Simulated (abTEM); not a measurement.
# High-resolution microscope picture of PdTe along [100]

PdTe (space group P6₃/mmc, No. 194), with a = 3.711 Å and c = 7.333 Å. Simulated picture (abTEM, multislice) for a parallel beam of 100 keV electrons through 19 Å of crystal, with a spherical aberration of −8.0 µm and a 35 mrad aperture. Underfocus counts as positive. On the right, the intensity at the marked columns in five pictures at separate settings of the focus.

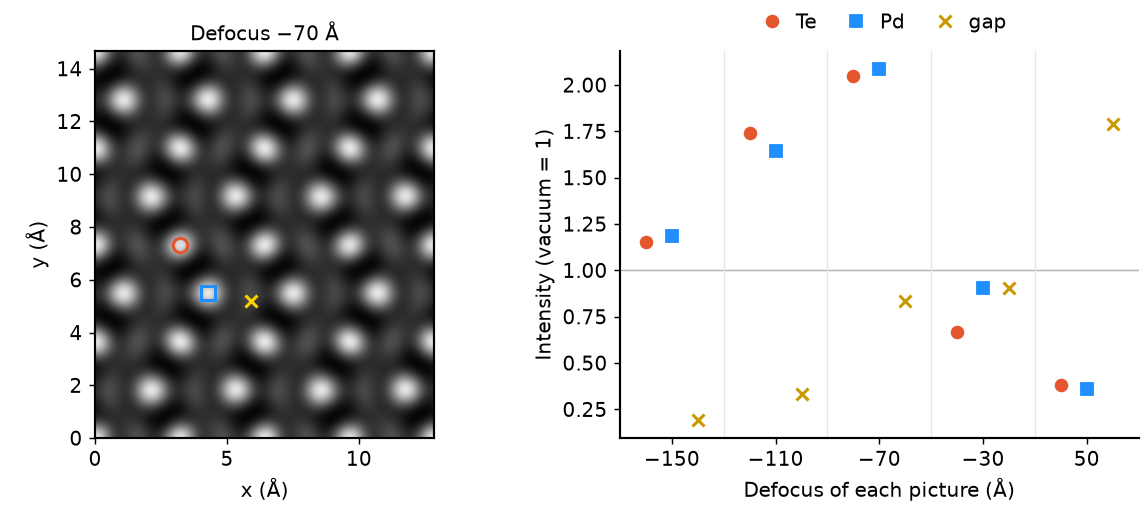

The Pd column is dark at a defocus of 50 Å (0.36 of the vacuum level) and bright at −70 Å (2.09). So a spot's brightness alone doesn't tell whether an atom sits there. In the picture shown, the darkest of these places is the gap between the columns (0.84) and the brightest the Pd column (2.09).

The run (abTEM, HRTEM image, TePd) took 5.4 s on 1 thread of Arm Neoverse V1, shared host.
